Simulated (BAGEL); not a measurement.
# BCNF2 (SMILES N#CB(F)F): a chain of runs

We compute the energy (HF/cc-pVDZ), then the energy (NEVPT2(2,2)/cc-pVDZ), then a single-point energy (CASPT2(2,2)/cc-pVDZ) of BCNF2. 

The calculation is run with BAGEL 1.2.2.

### Step 1. Starting point

BCNF2 has 5 atoms, charge 0, and is taken as a singlet. As SMILES, `N#CB(F)F`. The B3–F5 distance was set to 2.481 Å, away from the relaxed value. At this shape a bond of the SMILES string is far longer than usual.

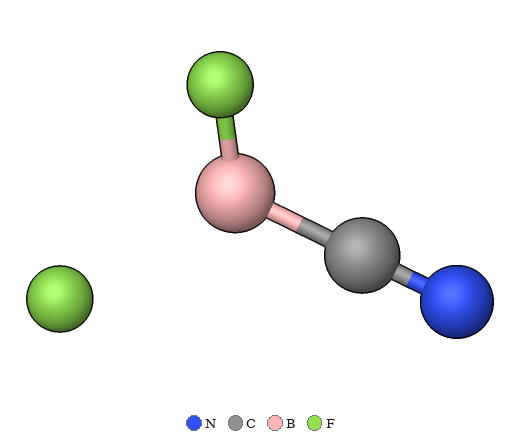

The structure, seen from a chosen angle (nitrogen blue, carbon grey, boron pink, fluorine green).

### Step 2. A single-point energy at HF/cc-pVDZ (density fitting with svp-jkfit) (run 1)

job.json reads:

```json
{ "bagel": [

{
  "title": "molecule",
  "basis": "cc-pvdz.json",
  "df_basis": "svp-jkfit",
  "geometry": [
    { "atom": "N", "xyz": [ -0.00657625,  4.67544699,  2.71795718 ] },
    { "atom": "C", "xyz": [  0.74118838,  2.81425573,  1.88326515 ] },
    { "atom": "B", "xyz": [  1.74538884,  0.31565985,  0.76246859 ] },
    { "atom": "F", "xyz": [  4.08713746, -0.35594881,  1.15477573 ] },
    { "atom": "F", "xyz": [ -1.09358451, -2.41488101, -1.77993304 ] }
  ]
},
{ "title": "hf" },
{ "title": "print", "file": "orbitals.molden", "orbitals": true }

]}
```

The basis set cc-pVDZ is read from a file made from the Basis Set Exchange's data (not shown).

The run is started by

```bash
$ BAGEL_NUM_THREADS=1 BAGEL job.json > job.out
```

What it wrote:

```text
* using 1 threads per process

  ===============================================================
  ===============================================================

  *** Geometry ***

  { "atom" : "N", "xyz" : [     -0.006576,      4.675447,      2.717957 ] },
  { "atom" : "C", "xyz" : [      0.741188,      2.814256,      1.883265 ] },
  { "atom" : "B", "xyz" : [      1.745389,      0.315660,      0.762469 ] },
  { "atom" : "F", "xyz" : [      4.087137,     -0.355949,      1.154776 ] },
  { "atom" : "F", "xyz" : [     -1.093585,     -2.414881,     -1.779933 ] },

  Number of auxiliary basis functions:      381

  Since a DF basis is specified, we compute 2- and 3-index integrals:
    o Being stored without compression. Storage requirement is 0.015 GB

  Number of basis functions:       70
  Number of electrons      :       36

    * METHOD: MOLECULE                             0.08

  *** RHF ***

  === Nuclear Repulsion ===
   113.7708659353

      * DIIS with orbital gradients will be used.

  === RHF iteration (cc-pvdz.json) ===
      0       -315.33740254          0.02694646           0.02
      1       -315.02144087          0.04264892           0.02
      2       -315.74970009          0.00493570           0.02
      3       -315.76114384          0.00226301           0.02
      4       -315.76520709          0.00075173           0.02
      5       -315.76583640          0.00027805           0.02
      6       -315.76594565          0.00015582           0.02
      7       -315.76597139          0.00009555           0.02
      8       -315.76597974          0.00004987           0.02
      9       -315.76598195          0.00002254           0.02
     10       -315.76598240          0.00001533           0.02
     11       -315.76598259          0.00000918           0.02
     12       -315.76598269          0.00000471           0.02
     13       -315.76598272          0.00000291           0.02
     14       -315.76598273          0.00000169           0.02
     15       -315.76598273          0.00000073           0.02
     16       -315.76598273          0.00000039           0.02
     17       -315.76598273          0.00000026           0.02
     18       -315.76598273          0.00000014           0.02
     19       -315.76598273          0.00000010           0.02
     20       -315.76598273          0.00000007           0.02
     21       -315.76598273          0.00000004           0.02
     22       -315.76598273          0.00000002           0.02
     23       -315.76598273          0.00000001           0.02
     24       -315.76598273          0.00000001           0.02
    * SCF iteration converged.

    * Permanent dipole moment:
           (   -1.341817,    -0.806705,    -0.919535) a.u.

    * METHOD: HF                                   0.52

    * METHOD: PRINT                                0.00

  ===============================================================
```

It took 0.88 s on 1 thread of Intel Xeon 6975P-C (Granite Rapids), shared host; peak memory 0.14 GiB.

### Step 3. A single-point energy at NEVPT2(2,2)/cc-pVDZ (density fitting with svp-jkfit) (run 2)

input.json reads:

```json
{ "bagel": [

{
  "title": "molecule",
  "basis": "cc-pvdz.json",
  "df_basis": "svp-jkfit",
  "geometry": [
    { "atom": "N", "xyz": [    -0.00657625,     4.67544699,     2.71795718 ] },
    { "atom": "C", "xyz": [     0.74118838,     2.81425573,     1.88326515 ] },
    { "atom": "B", "xyz": [     1.74538884,     0.31565985,     0.76246859 ] },
    { "atom": "F", "xyz": [     4.08713746,    -0.35594881,     1.15477573 ] },
    { "atom": "F", "xyz": [    -1.09358451,    -2.41488101,    -1.77993304 ] }
  ]
},

{
  "title": "hf"
},

{
  "title": "nevpt2",
  "nstate": 1,
  "nact": 2,
  "nclosed": 17,
  "active": [18, 19],
  "maxiter": 200,
  "natocc": true,
  "ncore": 5
},

{
  "title": "print",
  "file": "orbitals.molden",
  "orbitals": true
}

]}
```

The basis set cc-pVDZ is read from a file made from the Basis Set Exchange's data (not shown).

The run is started by

```bash
$ BAGEL_NUM_THREADS=1 BAGEL input.json > input.out
```

What it wrote:

```text
* using 1 threads per process

  ===============================================================
  ===============================================================

  *** Geometry ***

  { "atom" : "N", "xyz" : [     -0.006576,      4.675447,      2.717957 ] },
  { "atom" : "C", "xyz" : [      0.741188,      2.814256,      1.883265 ] },
  { "atom" : "B", "xyz" : [      1.745389,      0.315660,      0.762469 ] },
  { "atom" : "F", "xyz" : [      4.087137,     -0.355949,      1.154776 ] },
  { "atom" : "F", "xyz" : [     -1.093585,     -2.414881,     -1.779933 ] },

  Number of auxiliary basis functions:      381

  Since a DF basis is specified, we compute 2- and 3-index integrals:
    o Being stored without compression. Storage requirement is 0.015 GB

  Number of basis functions:       70
  Number of electrons      :       36

    * METHOD: MOLECULE                             0.09

  *** RHF ***

  === Nuclear Repulsion ===
   113.7708659353

      * DIIS with orbital gradients will be used.

  === RHF iteration (cc-pvdz.json) ===
      0       -315.33740254          0.02694646           0.02
      1       -315.02144087          0.04264892           0.02
      2       -315.74970009          0.00493570           0.02
      3       -315.76114384          0.00226301           0.02
      4       -315.76520709          0.00075173           0.02
      5       -315.76583640          0.00027805           0.02
      6       -315.76594565          0.00015582           0.02
      7       -315.76597139          0.00009555           0.02
      8       -315.76597974          0.00004987           0.02
      9       -315.76598195          0.00002254           0.02
     10       -315.76598240          0.00001533           0.02
     11       -315.76598259          0.00000918           0.02
     12       -315.76598269          0.00000471           0.02
     13       -315.76598272          0.00000291           0.02
     14       -315.76598273          0.00000169           0.02
     15       -315.76598273          0.00000073           0.02
     16       -315.76598273          0.00000039           0.02
     17       -315.76598273          0.00000026           0.02
     18       -315.76598273          0.00000014           0.02
     19       -315.76598273          0.00000010           0.02
     20       -315.76598273          0.00000007           0.02
     21       -315.76598273          0.00000004           0.02
     22       -315.76598273          0.00000002           0.02
     23       -315.76598273          0.00000001           0.02
     24       -315.76598273          0.00000001           0.02
    * SCF iteration converged.

    * Permanent dipole moment:
           (   -1.341817,    -0.806705,    -0.919535) a.u.

    * METHOD: HF                                   0.54

    * freezing 5 orbitals
  ---------------------------
      CASSCF calculation
  ---------------------------

    ==== Active orbitals : =====
         Orbital 18
         Orbital 19
    ============================

    * nstate   :      1
    * nclosed  :     17
    * nact     :      2
    * nvirt    :     51
  === CASSCF iteration (cc-pvdz.json) ===

    * Using the second-order algorithm

      0  0      -315.80031218     1.29e-02      0.01

      1  0      -315.83639805     3.48e-03      0.14

      2  0      -315.84101641     2.47e-03      0.15

      3  0      -315.84196438     1.24e-03      0.15

      4  0      -315.84216632     5.48e-04      0.15

      5  0      -315.84220533     2.36e-04      0.15

      6  0      -315.84221252     1.00e-04      0.14

      7  0      -315.84221382     4.24e-05      0.15

      8  0      -315.84221405     1.79e-05      0.15

      9  0      -315.84221409     7.55e-06      0.16

     10  0      -315.84221410     3.18e-06      0.14

     11  0      -315.84221410     1.34e-06      0.14

     12  0      -315.84221410     5.66e-07      0.13

     13  0      -315.84221410     2.39e-07      0.12

     14  0      -315.84221410     1.01e-07      0.11

     15  0      -315.84221410     4.25e-08      0.10

     16  0      -315.84221410     1.79e-08      0.09

     17  0      -315.84221410     7.56e-09      0.09

    * Second-order optimization converged. *

     guess   0:   closed 1.                   open ..

  === FCI iteration ===

      0  0      -315.73833691     1.22e-01      0.00
      1  0      -315.82093783     4.41e-02      0.00
      2  0 *    -315.84221410     8.19e-16      0.00

     * ci vector, state   0, <S^2> = 0.0000
       2.     0.9131056801
       .2    -0.4077229659

  === DF-NEVPT2 calculation ===

    * 3-index integral transformation done
    * assembly done

      NEVPT2 correlation energy:   -0.6753508224      0.08

          (+0)     -0.5780181421
          (+0)'    -0.0249122930
          (+1)     -0.0217786403
          (+1)'    -0.0000000000
          (+2)     -0.0004922861
          (-1)     -0.0485933863
          (-1)'     0.0000000000
          (-2)     -0.0015560746

      NEVPT2 total energy:       -316.5175649237

    * METHOD: NEVPT2                               2.43

    * METHOD: PRINT                                0.00

  ===============================================================
```

It took 3.3 s on 1 thread of Intel Xeon 6975P-C (Granite Rapids), shared host; peak memory 0.14 GiB.

### Step 4. A single-point energy at CASPT2(2,2)/cc-pVDZ (density fitting with svp-jkfit) (run 3)

calc.json reads:

```json
{ "bagel": [

{
  "title": "molecule",
  "basis": "cc-pvdz.json",
  "df_basis": "svp-jkfit",
  "geometry": [
    { "atom": "N", "xyz": [    -0.00657625,     4.67544699,     2.71795718 ] },
    { "atom": "C", "xyz": [     0.74118838,     2.81425573,     1.88326515 ] },
    { "atom": "B", "xyz": [     1.74538884,     0.31565985,     0.76246859 ] },
    { "atom": "F", "xyz": [     4.08713746,    -0.35594881,     1.15477573 ] },
    { "atom": "F", "xyz": [    -1.09358451,    -2.41488101,    -1.77993304 ] }
  ]
},

{ "title": "hf" },

{ "title": "casscf", "nstate": 1, "nact": 2, "nclosed": 17, "active": [18, 19], "maxiter": 200, "natocc": true },

{ "title": "print", "file": "orbitals.molden", "orbitals": true },

{ "title": "smith", "method": "caspt2", "ms": true, "xms": true, "sssr": true, "shift": 0.2, "shift_imag": true, "ncore": 5 }

]}
```

The basis set cc-pVDZ is read from a file made from the Basis Set Exchange's data (not shown).

The run is started by

```bash
$ BAGEL_NUM_THREADS=1 BAGEL calc.json > calc.out
```

What it wrote:

```text
* using 1 threads per process

  ===============================================================
  ===============================================================

  *** Geometry ***

  { "atom" : "N", "xyz" : [     -0.006576,      4.675447,      2.717957 ] },
  { "atom" : "C", "xyz" : [      0.741188,      2.814256,      1.883265 ] },
  { "atom" : "B", "xyz" : [      1.745389,      0.315660,      0.762469 ] },
  { "atom" : "F", "xyz" : [      4.087137,     -0.355949,      1.154776 ] },
  { "atom" : "F", "xyz" : [     -1.093585,     -2.414881,     -1.779933 ] },

  Number of auxiliary basis functions:      381

  Since a DF basis is specified, we compute 2- and 3-index integrals:
    o Being stored without compression. Storage requirement is 0.015 GB

  Number of basis functions:       70
  Number of electrons      :       36

    * METHOD: MOLECULE                             0.08

  *** RHF ***

  === Nuclear Repulsion ===
   113.7708659353

      * DIIS with orbital gradients will be used.

  === RHF iteration (cc-pvdz.json) ===
      0       -315.33740254          0.02694646           0.02
      1       -315.02144087          0.04264892           0.02
      2       -315.74970009          0.00493570           0.02
      3       -315.76114384          0.00226301           0.02
      4       -315.76520709          0.00075173           0.02
      5       -315.76583640          0.00027805           0.02
      6       -315.76594565          0.00015582           0.02
      7       -315.76597139          0.00009555           0.02
      8       -315.76597974          0.00004987           0.02
      9       -315.76598195          0.00002254           0.02
     10       -315.76598240          0.00001533           0.02
     11       -315.76598259          0.00000918           0.02
     12       -315.76598269          0.00000471           0.02
     13       -315.76598272          0.00000291           0.02
     14       -315.76598273          0.00000169           0.02
     15       -315.76598273          0.00000073           0.02
     16       -315.76598273          0.00000039           0.02
     17       -315.76598273          0.00000026           0.02
     18       -315.76598273          0.00000014           0.02
     19       -315.76598273          0.00000010           0.02
     20       -315.76598273          0.00000007           0.02
     21       -315.76598273          0.00000004           0.02
     22       -315.76598273          0.00000002           0.02
     23       -315.76598273          0.00000001           0.02
     24       -315.76598273          0.00000001           0.02
    * SCF iteration converged.

    * Permanent dipole moment:
           (   -1.341817,    -0.806705,    -0.919535) a.u.

    * METHOD: HF                                   0.51

  ---------------------------
      CASSCF calculation
  ---------------------------

    ==== Active orbitals : =====
         Orbital 18
         Orbital 19
    ============================

    * nstate   :      1
    * nclosed  :     17
    * nact     :      2
    * nvirt    :     51
  === CASSCF iteration (cc-pvdz.json) ===

    * Using the second-order algorithm

      0  0      -315.80031218     1.29e-02      0.01

      1  0      -315.83639805     3.48e-03      0.13

      2  0      -315.84101641     2.47e-03      0.14

      3  0      -315.84196438     1.24e-03      0.14

      4  0      -315.84216632     5.48e-04      0.14

      5  0      -315.84220533     2.36e-04      0.14

      6  0      -315.84221252     1.00e-04      0.14

      7  0      -315.84221382     4.24e-05      0.14

      8  0      -315.84221405     1.79e-05      0.14

      9  0      -315.84221409     7.55e-06      0.14

     10  0      -315.84221410     3.18e-06      0.14

     11  0      -315.84221410     1.34e-06      0.14

     12  0      -315.84221410     5.66e-07      0.13

     13  0      -315.84221410     2.39e-07      0.12

     14  0      -315.84221410     1.01e-07      0.10

     15  0      -315.84221410     4.25e-08      0.10

     16  0      -315.84221410     1.79e-08      0.09

     17  0      -315.84221410     7.56e-09      0.09

    * Second-order optimization converged. *

     guess   0:   closed 1.                   open ..

  === FCI iteration ===

      0  0      -315.73833691     1.22e-01      0.00
      1  0      -315.82093783     4.41e-02      0.00
      2  0 *    -315.84221410     8.19e-16      0.00

     * ci vector, state   0, <S^2> = 0.0000
       2.     0.9131056801
       .2    -0.4077229659

    * METHOD: CASSCF                               2.21

    * METHOD: PRINT                                0.00

  === SMITH program ===

    * freezing 5 orbitals

    * Approximate memory requirement for SMITH calulation per MPI process:
      o Storage requirement for T-amplitude, lambda, and residual is 0.01 GB
      o Storage requirement for MO integrals is 0.00 GB
    * Calculating and saving rdm4f

    * Zeroth order energy : state  0       -0.7392683653

    * CASPT2 iteration is performed using orthogonal basis

      -------------------------------------------  CASPT2 iteration  ---------------------------------------------------
       #      aibj      arbs      arbi      airj      risj      airs      arst      rist         Etot      error   time
      ------------------------------------------------------------------------------------------------------------------

       0  -0.57606  -0.00183  -0.05065  -0.02397  -0.00072  -0.02535  -0.00000   0.00000   -0.6785796  0.0011290   0.05
       1  -0.57616  -0.00183  -0.05075  -0.02408  -0.00074  -0.02554  -0.00000  -0.00000   -0.6790908  0.0001158   0.04
       2  -0.57616  -0.00183  -0.05075  -0.02408  -0.00074  -0.02554  -0.00000  -0.00000   -0.6790982  0.0000159   0.04
       3  -0.57616  -0.00183  -0.05074  -0.02408  -0.00074  -0.02554   0.00000  -0.00000   -0.6790983  0.0000027   0.05
       4  -0.57616  -0.00183  -0.05074  -0.02408  -0.00074  -0.02554   0.00000  -0.00000   -0.6790983  0.0000003   0.05

      ------------------------------------------------------------------------------------------------------------------

    * CASPT2 energy : state  0     -316.5245630716
        w/o shift correction       -316.5213123999
        reference weight              0.8330070456

    * METHOD: SMITH                                0.33

  ===============================================================
```

It took 3.6 s on 1 thread of Intel Xeon 6975P-C (Granite Rapids), shared host; peak memory 0.14 GiB.

### Step 5. Results

| quantity | value |
| --- | --- |
| run 1, HF/cc-pVDZ: total energy | -315.76598 Eh |
| run 1, HF/cc-pVDZ: dipole moment | 4.62 D |
| run 1, HF/cc-pVDZ: HOMO energy | -12.39 eV |
| run 1, HF/cc-pVDZ: LUMO energy | -1.01 eV |
| run 1, HF/cc-pVDZ: HOMO–LUMO gap | 11.39 eV |
| run 2, NEVPT2(2,2)/cc-pVDZ: total energy | -316.51756 Eh |
| run 3, CASPT2(2,2)/cc-pVDZ: total energy | -316.52456 Eh |
